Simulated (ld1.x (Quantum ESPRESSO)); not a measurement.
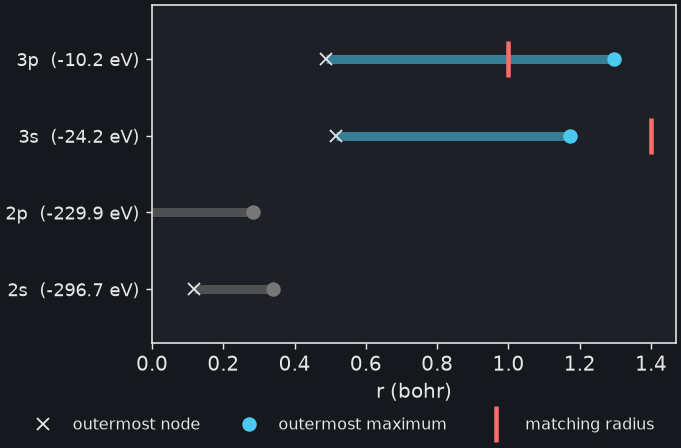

Fig. 1: Outer shells of the all-electron reference atom: each bar runs from the outermost node (or the nucleus) to the outermost maximum of u(r); the tick is the radius chosen for the pseudo-wave. Shells without a tick have no pseudo-wave of their own. Levels, nodes and maxima are from ld1.x, scalar-relativistic.

- Radii against the shells: 3s: 1.40 bohr, outside the maximum; 3p: 1.00 bohr, between node and maximum.

Ar: pseudopotential generation

Argon (Ar, Z = 18), core [Ne], reference valence 3s2 3p6, valence charge 8. Computed at this level: PAW potential, Wu–Cohen, scalar-relativistic, made with ld1.x (Quantum ESPRESSO) 7.5.

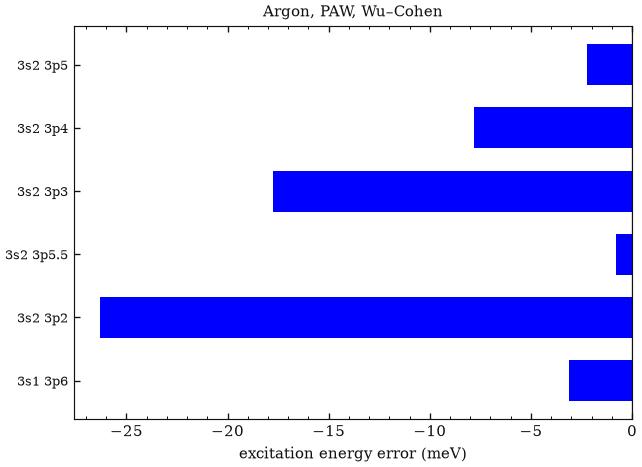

Fig. 2: Errors, all-electron minus pseudo, of the energies of valence configurations relative to the unpolarised reference 3s2 3p6.

- Worst configuration: 3s2 3p2 (charge +4): the error is -26 meV on an all-electron energy of +144.89 eV relative to the reference, or 0.018 %. The potential isn't sound: its ghost test gives ghost state below the valence levels: p at -29.2 eV.

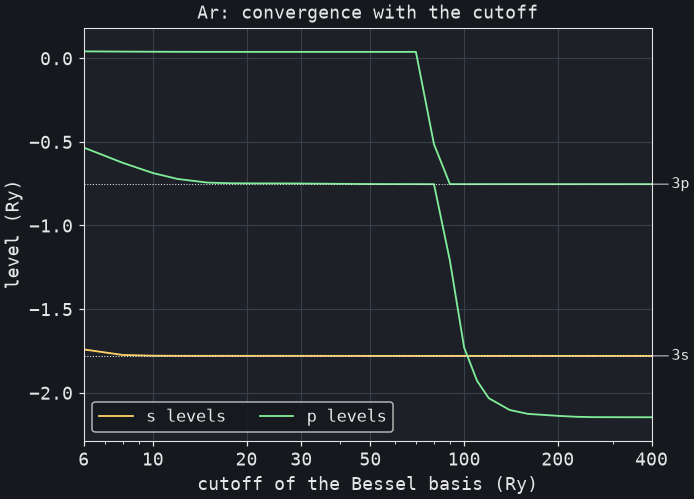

Fig. 3: The pseudo-atom Hamiltonian at the reference potential is diagonalised in spherical Bessel functions (20 bohr box) up to the cutoff. Curves: the lowest levels of each channel that holds a bound state. Dotted lines: the all-electron valence levels.

- Ghost states: ghost state below the valence levels: p at -29.2 eV. A ghost is a state of the pseudo-atom that lies below a valence level of its channel, or is bound in a channel without one, and matches no all-electron valence level; bound levels above the valence ones can be real empty states. In Ry: p -2.15.
- Onset of the ghost: the lowest p curve lies clearly below the lowest valence level of its channel from about 90 Ry on and ends at -2.15 Ry. A test at a low cutoff would miss it.
- All-electron valence levels: 3s: -1.78 Ry; 3p: -0.75 Ry.

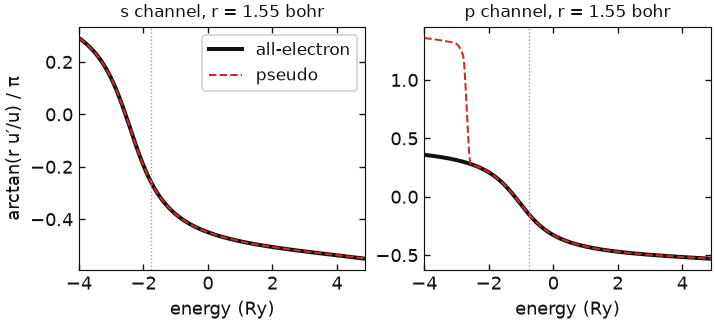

Fig. 4: Unwrapped phase arctan(r u′/u) in units of π against energy, all-electron (solid) and pseudo (dashed); the pseudo phase is matched to the all-electron one at the reference energy. Here u = r R(r). A near-vertical step is a level narrower than the spacing of the points behind the curves. The dotted line marks the reference energy of the channel.

- Ghost states: Going away from the reference energies, the phases part by more than π/2 in: p at about -2.7 Ry (below its reference energy, pseudo phase higher). Such a step is either a state that only one of the two atoms has or an ordinary level shifted in energy. The separate test gives: ghost state below the valence levels: p at -29.2 eV.
- Range over which the phases agree within 0.05 rad: s: over the whole range drawn; p: from about -2.6 Ry upwards.

Input and output of the run follow.

### Input
```
 &input
   title='Ar', zed=18., rel=1, dft='WC', iswitch=3,
   config='[Ne] 3s2 3p6',
   nld=2, rlderiv=1.55, eminld=-4.0, emaxld=5.0, deld=0.02
 /
 &inputp
   pseudotype=3, lpaw=.true., tm=.true., lloc=-1, rcloc=0.75,
   nlcc=.true., new_core_ps=.true., rcore=1.00,
   which_augfun='PSQ', rmatch_augfun_nc=.true.,
   file_pseudopw='Ar.UPF', file_wfcaegen='ae.wfc', file_wfcncgen='nc.wfc', file_beta='beta', file_chi='chi', file_wfcusgen='us.wfc'
 /
4
3S  1  0   2.00   0.00  1.00  1.40  0.0
3S  1  0   0.00   1.20  1.00  1.40  0.0
3P  2  1   6.00   0.00  0.70  1.00  0.0
3P  2  1   0.00   0.80  0.70  1.00  0.0
 &test
   configts(1)='3s2 3p6'
 /
```

### Input of the test run
```
 &input
   title='Ar', zed=18., rel=1, dft='WC', iswitch=2,
   config='[Ne] 3s2 3p6'
 /
 &test
   file_pseudo='Ar.UPF', nconf=7,
   configts(1)='3s2 3p6',
   configts(2)='3s2 3p5',
   configts(3)='3s2 3p4',
   configts(4)='3s2 3p3',
   configts(5)='3s2 3p5.5',
   configts(6)='3s2 3p2',
   configts(7)='3s1 3p6'
 /
```

Command:
```bash
ld1.x < Ar.in > Ar.out
```

### The program's output
```
     Program LD1 v.7.5
     --------------------------- All-electron run ----------------------------

     Ar
     scalar relativistic calculation

     atomic number is 18.00
     dft =WC   lsd =0 sic =0 latt =0  beta=0.20 tr2=1.0E-14
     Exchange-correlation= WC
                           (   1   4  11   4   0   0   0)
     mesh =1161 r(mesh) = 100.44680 a.u. xmin = -7.00 dx = 0.01250
     1 Ry =  13.60569312 eV, c = 137.03599908

     n l     nl                  e(Ry)          e(Ha)          e(eV)
     1 0     1S 1( 2.00)      -229.2267      -114.6134     -3118.7887
     2 0     2S 1( 2.00)       -21.8035       -10.9018      -296.6520
     2 1     2P 1( 6.00)       -16.8965        -8.4482      -229.8880
     3 0     3S 1( 2.00)        -1.7800        -0.8900       -24.2181
     3 1     3P 1( 6.00)        -0.7530        -0.3765       -10.2455

     final scf error:  4.6E-15 reached in  31 iterations

     Etot =   -1057.872718 Ry,    -528.936359 Ha,  -14393.091570 eV

     Ekin =    1063.377457 Ry,     531.688728 Ha,   14467.987353 eV
     Encl =   -2524.995462 Ry,   -1262.497731 Ha,  -34354.313397 eV
     Eh   =     464.778232 Ry,     232.389116 Ha,    6323.629996 eV
     Exc  =     -61.032945 Ry,     -30.516473 Ha,    -830.395523 eV

     normalization and overlap integrals

     s(1S/1S) =  1.000000  <r> =   0.0858  <r2> =    0.0099  r(max) =   0.0563
     s(2S/2S) =  1.000000  <r> =   0.4145  <r2> =    0.2040  r(max) =   0.3403
     s(2P/2P) =  1.000000  <r> =   0.3769  <r2> =    0.1766  r(max) =   0.2821
     s(3S/3S) =  1.000000  <r> =   1.4067  <r2> =    2.3055  r(max) =   1.1731
     s(3P/3P) =  1.000000  <r> =   1.6617  <r2> =    3.3341  r(max) =   1.2964

     ------------------------ End of All-electron run ------------------------

     --------------------- Generating PAW atomic setup --------------------

      Generating local potential from pseudized AE potential:
      Matching radius rcloc =   0.7500

      Local pseudo, rcloc= 0.748 Estimated cut-off energy=    43.06 Ry

      Computing core charge for nlcc:

       r > 1.01 : true rho core
      Core charge pseudized with two Bessel functions
      Integrated core pseudo-charge :   1.86
      Wfc-us  3S rcutus= 1.397  Estimated cut-off energy=    24.07 Ry
      Wfc-us  3S rcutus= 1.397  Estimated cut-off energy=    31.97 Ry
      Wfc-us  3P rcutus= 1.010  Estimated cut-off energy=    70.04 Ry
      Wfc-us  3P rcutus= 1.010  Estimated cut-off energy=    72.08 Ry

     Required augmentation: PSQ   radius:    1.400000

     Q pseudized with Bessel functions
     Expected ecutrho=     510.6074 due to l1=  1   l2=  1

     Estimated PAW energy =  -94.471727 Ryd

     The PAW screened D coefficients
     6.03200     5.09607     0.00000     0.00000
     5.09607     4.34078     0.00000     0.00000
     0.00000     0.00000     0.79983     1.05298
     0.00000     0.00000     1.05298     1.38164

     The PAW descreened D coefficients (US)
     2.33551     1.78188     0.00000     0.00000
     1.78188     1.36635     0.00000     0.00000
     0.00000     0.00000     1.85912     2.28237
     0.00000     0.00000     2.28237     2.80163

     ------------------- End of pseudopotential generation -------------------

     --------------------------- All-electron run ----------------------------

     Ar
     scalar relativistic calculation

     atomic number is 18.00
     dft = SLA  PW   WCX  PBC   lsd =0 sic =0 latt =0  beta=0.20 tr2=1.0E-14
     Exchange-correlation=  SLA  PW   WCX  PBC
                           (   1   4  11   4   0   0   0)
     mesh =1161 r(mesh) = 100.44680 a.u. xmin = -7.00 dx = 0.01250
     1 Ry =  13.60569312 eV, c = 137.03599908

     n l     nl                  e(Ry)          e(Ha)          e(eV)
     1 0     1S 1( 2.00)      -229.2267      -114.6134     -3118.7887
     2 0     2S 1( 2.00)       -21.8035       -10.9018      -296.6520
     2 1     2P 1( 6.00)       -16.8965        -8.4482      -229.8880
     3 0     3S 1( 2.00)        -1.7800        -0.8900       -24.2181
     3 1     3P 1( 6.00)        -0.7530        -0.3765       -10.2455

     final scf error:  4.6E-15 reached in  31 iterations

     Etot =   -1057.872718 Ry,    -528.936359 Ha,  -14393.091570 eV

     Ekin =    1063.377457 Ry,     531.688728 Ha,   14467.987353 eV
     Encl =   -2524.995462 Ry,   -1262.497731 Ha,  -34354.313397 eV
     Eh   =     464.778232 Ry,     232.389116 Ha,    6323.629996 eV
     Exc  =     -61.032945 Ry,     -30.516473 Ha,    -830.395523 eV

     normalization and overlap integrals

     s(1S/1S) =  1.000000  <r> =   0.0858  <r2> =    0.0099  r(max) =   0.0563
     s(2S/2S) =  1.000000  <r> =   0.4145  <r2> =    0.2040  r(max) =   0.3403
     s(2P/2P) =  1.000000  <r> =   0.3769  <r2> =    0.1766  r(max) =   0.2821
     s(3S/3S) =  1.000000  <r> =   1.4067  <r2> =    2.3055  r(max) =   1.1731
     s(3P/3P) =  1.000000  <r> =   1.6617  <r2> =    3.3341  r(max) =   1.2964

     ------------------------ End of All-electron run ------------------------

     Computing logarithmic derivative in   1.55410
     Computing logarithmic derivative in   1.55410
     Computing the partial wave expansion
     R is outside the sphere for l=    0 j= 0.00
     R is outside the sphere for l=    0 j= 0.00
     R is outside the sphere for l=    1 j= 0.00
     R is outside the sphere for l=    1 j= 0.00

     ---------------------- Testing the pseudopotential ----------------------

     Ar
     scalar relativistic calculation

     atomic number is 18.00   valence charge is  8.00
     dft = SLA  PW   WCX  PBC   lsd =0 sic =0 latt =0  beta=0.20 tr2=1.0E-14
     mesh =1161 r(mesh) = 100.44680 xmin = -7.00 dx = 0.01250

     n l     nl             e AE (Ry)        e PS (Ry)    De AE-PS (Ry)
     1 0     3S   1( 2.00)       -1.78000       -1.78002        0.00002
     2 1     3P   1( 6.00)       -0.75303       -0.75303        0.00000

     eps = 1.6E-16  iter =  4

     Etot =   -1057.872718 Ry,    -528.936359 Ha,  -14393.091570 eV
     Etotps =   -94.471730 Ry,     -47.235865 Ha,   -1285.353369 eV

     Ekin =      53.193261 Ry,      26.596630 Ha,     723.731180 eV
     Encl =    -123.085167 Ry,     -61.542583 Ha,   -1674.659008 eV
     Ehrt =      36.453102 Ry,      18.226551 Ha,     495.969714 eV
     Ecxc =     -61.032925 Ry,     -30.516463 Ha,    -830.395255 eV
     (Ecc =      -2.957407 Ry,      -1.478703 Ha,     -40.237568 eV)

     ---------------------- End of pseudopotential test ----------------------
```

### Output of the test run (extracts)
```
     ---------------------- Testing the pseudopotential ----------------------

     Ar
     scalar relativistic calculation

     atomic number is 18.00   valence charge is  8.00
     dft =SLA  PW   WCX  PBC   lsd =0 sic =0 latt =0  beta=0.20 tr2=1.0E-14
     mesh =1161 r(mesh) = 100.44680 xmin = -7.00 dx = 0.01250

     n l     nl             e AE (Ry)        e PS (Ry)    De AE-PS (Ry)
     1 0     3S   1( 2.00)       -1.78000       -1.78002        0.00002
     2 1     3P   1( 6.00)       -0.75303       -0.75303        0.00000

     eps = 1.6E-16  iter =  4

     Etot =   -1057.872718 Ry,    -528.936359 Ha,  -14393.091569 eV
     Etotps =   -94.471730 Ry,     -47.235865 Ha,   -1285.353369 eV

     Ekin =      53.193261 Ry,      26.596630 Ha,     723.731180 eV
     Encl =    -123.085167 Ry,     -61.542583 Ha,   -1674.659008 eV
     Ehrt =      36.453102 Ry,      18.226551 Ha,     495.969714 eV
     Ecxc =     -61.032925 Ry,     -30.516463 Ha,    -830.395255 eV
     (Ecc =      -2.957407 Ry,      -1.478703 Ha,     -40.237568 eV)

     ---------------------- End of pseudopotential test ----------------------

     ---------------------- Testing the pseudopotential ----------------------

     Ar
     scalar relativistic calculation

     atomic number is 18.00   valence charge is  8.00
     dft =SLA  PW   WCX  PBC   lsd =0 sic =0 latt =0  beta=0.20 tr2=1.0E-14
     mesh =1161 r(mesh) = 100.44680 xmin = -7.00 dx = 0.01250

     n l     nl             e AE (Ry)        e PS (Ry)    De AE-PS (Ry)
     1 0     3S   1( 2.00)       -2.69235       -2.69250        0.00015
     2 1     3P   1( 5.00)       -1.62418       -1.62429        0.00011

     eps = 5.2E-15  iter = 10

     Etot =   -1056.694179 Ry,    -528.347089 Ha,  -14377.056720 eV
     Etotps =   -93.293026 Ry,     -46.646513 Ha,   -1269.316280 eV
     dEtot_ae =       1.178540 Ry
     dEtot_ps =       1.178704 Ry,   Delta E=      -0.000165 Ry

     Ekin =      51.901101 Ry,      25.950551 Ha,     706.150454 eV
     Encl =    -114.587353 Ry,     -57.293676 Ha,   -1559.040358 eV
     Ehrt =      29.605192 Ry,      14.802596 Ha,     402.799159 eV
     Ecxc =     -60.211966 Ry,     -30.105983 Ha,    -819.225535 eV
     (Ecc =      -2.957407 Ry,      -1.478703 Ha,     -40.237568 eV)

     ---------------------- End of pseudopotential test ----------------------

     ---------------------- Testing the pseudopotential ----------------------

     Ar
     scalar relativistic calculation

     atomic number is 18.00   valence charge is  8.00
     dft =SLA  PW   WCX  PBC   lsd =0 sic =0 latt =0  beta=0.20 tr2=1.0E-14
     mesh =1161 r(mesh) = 100.44680 xmin = -7.00 dx = 0.01250

     n l     nl             e AE (Ry)        e PS (Ry)    De AE-PS (Ry)
     1 0     3S   1( 2.00)       -3.71096       -3.71149        0.00053
     2 1     3P   1( 4.00)       -2.60242       -2.60277        0.00035

     eps = 4.1E-15  iter = 13

     Etot =   -1054.589117 Ry,    -527.294558 Ha,  -14348.415896 eV
     Etotps =   -91.187555 Ry,     -45.593777 Ha,   -1240.669887 eV
     dEtot_ae =       3.283601 Ry
     dEtot_ps =       3.284175 Ry,   Delta E=      -0.000574 Ry

     Ekin =      49.642831 Ry,      24.821416 Ha,     675.425130 eV
     Encl =    -104.476794 Ry,     -52.238397 Ha,   -1421.479192 eV
     Ehrt =      22.903785 Ry,      11.451893 Ha,     311.621871 eV
     Ecxc =     -59.257378 Ry,     -29.628689 Ha,    -806.237696 eV
     (Ecc =      -2.957407 Ry,      -1.478703 Ha,     -40.237568 eV)

     ---------------------- End of pseudopotential test ----------------------

     ---------------------- Testing the pseudopotential ----------------------

     Ar
     scalar relativistic calculation

     atomic number is 18.00   valence charge is  8.00
     dft =SLA  PW   WCX  PBC   lsd =0 sic =0 latt =0  beta=0.20 tr2=1.0E-14
     mesh =1161 r(mesh) = 100.44680 xmin = -7.00 dx = 0.01250

     n l     nl             e AE (Ry)        e PS (Ry)    De AE-PS (Ry)
     1 0     3S   1( 2.00)       -4.81676       -4.81794        0.00118
     2 1     3P   1( 3.00)       -3.67025       -3.67078        0.00053

     eps = 4.0E-15  iter = 18

     Etot =   -1051.459959 Ry,    -525.729980 Ha,  -14305.841535 eV
     Etotps =   -88.057665 Ry,     -44.028833 Ha,   -1198.085568 eV
     dEtot_ae =       6.412759 Ry
     dEtot_ps =       6.414065 Ry,   Delta E=      -0.001306 Ry

     Ekin =      46.441840 Ry,      23.220920 Ha,     631.873420 eV
     Encl =     -92.969558 Ry,     -46.484779 Ha,   -1264.915277 eV
     Ehrt =      16.676059 Ry,       8.338029 Ha,     226.889336 eV
     Ecxc =     -58.206005 Ry,     -29.103003 Ha,    -791.933047 eV
     (Ecc =      -2.957407 Ry,      -1.478703 Ha,     -40.237568 eV)

     ---------------------- End of pseudopotential test ----------------------

     ---------------------- Testing the pseudopotential ----------------------

     Ar
     scalar relativistic calculation

     atomic number is 18.00   valence charge is  8.00
     dft =SLA  PW   WCX  PBC   lsd =0 sic =0 latt =0  beta=0.20 tr2=1.0E-14
     mesh =1161 r(mesh) = 100.44680 xmin = -7.00 dx = 0.01250

     n l     nl             e AE (Ry)        e PS (Ry)    De AE-PS (Ry)
     1 0     3S   1( 2.00)       -2.22121       -2.22127        0.00006
     2 1     3P   1( 5.50)       -1.17369       -1.17373        0.00004

     eps = 7.3E-15  iter = 11

     Etot =   -1057.392416 Ry,    -528.696208 Ha,  -14386.556723 eV
     Etotps =   -93.991368 Ry,     -46.995684 Ha,   -1278.817706 eV
     dEtot_ae =       0.480302 Ry
     dEtot_ps =       0.480362 Ry,   Delta E=      -0.000060 Ry

     Ekin =      52.665609 Ry,      26.332805 Ha,     716.552118 eV
     Encl =    -119.051885 Ry,     -59.525942 Ha,   -1619.783411 eV
     Ehrt =      33.036763 Ry,      16.518382 Ha,     449.488064 eV
     Ecxc =     -60.641856 Ry,     -30.320928 Ha,    -825.074477 eV
     (Ecc =      -2.957407 Ry,      -1.478703 Ha,     -40.237568 eV)

     ---------------------- End of pseudopotential test ----------------------

     ---------------------- Testing the pseudopotential ----------------------

     Ar
     scalar relativistic calculation

     atomic number is 18.00   valence charge is  8.00
     dft =SLA  PW   WCX  PBC   lsd =0 sic =0 latt =0  beta=0.20 tr2=1.0E-14
     mesh =1161 r(mesh) = 100.44680 xmin = -7.00 dx = 0.01250

     n l     nl             e AE (Ry)        e PS (Ry)    De AE-PS (Ry)
     1 0     3S   1( 2.00)       -5.99709       -5.99888        0.00180
     2 1     3P   1( 2.00)       -4.81589       -4.81563       -0.00026

     eps = 1.0E-15  iter =  9

     Etot =   -1047.223256 Ry,    -523.611628 Ha,  -14248.198248 eV
     Etotps =   -83.820335 Ry,     -41.910168 Ha,   -1140.433756 eV
     dEtot_ae =      10.649463 Ry
     dEtot_ps =      10.651395 Ry,   Delta E=      -0.001932 Ry

     Ekin =      42.460805 Ry,      21.230403 Ha,     577.708685 eV
     Encl =     -80.356801 Ry,     -40.178400 Ha,   -1093.309969 eV
     Ehrt =      11.169188 Ry,       5.584594 Ha,     151.964545 eV
     Ecxc =     -57.093528 Ry,     -28.546764 Ha,    -776.797017 eV
     (Ecc =      -2.957407 Ry,      -1.478703 Ha,     -40.237568 eV)

     ---------------------- End of pseudopotential test ----------------------

     ---------------------- Testing the pseudopotential ----------------------

     Ar
     scalar relativistic calculation

     atomic number is 18.00   valence charge is  8.00
     dft =SLA  PW   WCX  PBC   lsd =0 sic =0 latt =0  beta=0.20 tr2=1.0E-14
     mesh =1161 r(mesh) = 100.44680 xmin = -7.00 dx = 0.01250

     n l     nl             e AE (Ry)        e PS (Ry)    De AE-PS (Ry)
     1 0     3S   1( 1.00)       -2.73811       -2.73832        0.00021
     2 1     3P   1( 6.00)       -1.66442       -1.66458        0.00016

     eps = 9.0E-15  iter = 16

     Etot =   -1055.623232 Ry,    -527.811616 Ha,  -14362.485751 eV
     Etotps =   -92.222016 Ry,     -46.111008 Ha,   -1254.744443 eV
     dEtot_ae =       2.249486 Ry
     dEtot_ps =       2.249715 Ry,   Delta E=      -0.000229 Ry

     Ekin =      50.703748 Ry,      25.351874 Ha,     689.859629 eV
     Encl =    -112.121860 Ry,     -56.060930 Ha,   -1525.495621 eV
     Ehrt =      29.297257 Ry,      14.648629 Ha,     398.609488 eV
     Ecxc =     -60.101160 Ry,     -30.050580 Ha,    -817.717939 eV
     (Ecc =      -2.957407 Ry,      -1.478703 Ha,     -40.237568 eV)

     ---------------------- End of pseudopotential test ----------------------
```

### Results in brief

- outcome: generated, with a ghost state
- cutoffs needed: 45 Ry and 90 Ry (the cutoffs, on a coarse ladder, from which the occupation-weighted sum of valence levels, in a spherical-Bessel basis at the reference potential, stays within 10 and 1 mRy of its value at 400 Ry); ghost states and empty shells don't enter this sum
- ghost test: ghost state below the valence levels: p at -29.2 eV (spherical-Bessel basis up to 400 Ry, 20 bohr box)
- largest excitation error: -26 meV (all-electron minus pseudo) for 3s2 3p2, out of 6 test configurations
- lowest eigenvalue of the overlap operator S in a Bessel basis (separate test): 0.28 (s channel)
- density cutoff estimated by the generator: 511 Ry
- range over which the phases arctan(r u′/u) at the test radius agree within 0.05 rad (a looser test near the poles than one of phase shifts): s: over the whole range computed; p: from about -2.6 Ry upwards
- hardware: 1 CPU thread, shared host
- wall time: 1.4 s

### Remarks

The potential has a bound ghost state, so it can't be used as it stands.
